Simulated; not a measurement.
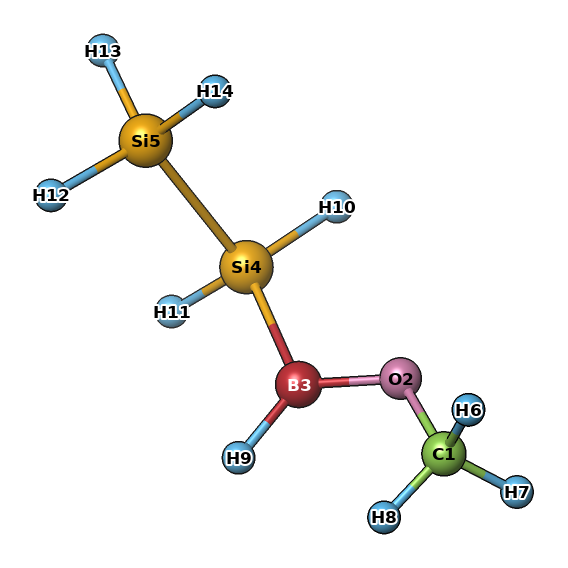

Atoms carry their numbers in the input. The geometry was computed by an optimisation with PBE-D4/def2-SVP. No frequency run is at hand to confirm it as a minimum.

Which atoms are bonded, and how long are the bonds?

```csv
bond,length (Å),order
C1–O2,1.424,single
C1–H6,1.110,single
C1–H7,1.110,single
C1–H8,1.112,single
O2–B3,1.351,single
B3–Si4,2.028,single
B3–H9,1.229,single
Si4–Si5,2.359,single
Si4–H10,1.509,single
Si4–H11,1.510,single
Si5–H12,1.507,single
Si5–H13,1.507,single
Si5–H14,1.508,single
```

Run time: the calculation behind this (14 atoms in its input) took 27 s (wall time) on 4 threads of Arm Neoverse V2. The host was shared, so the time is rough. The program was a development build.
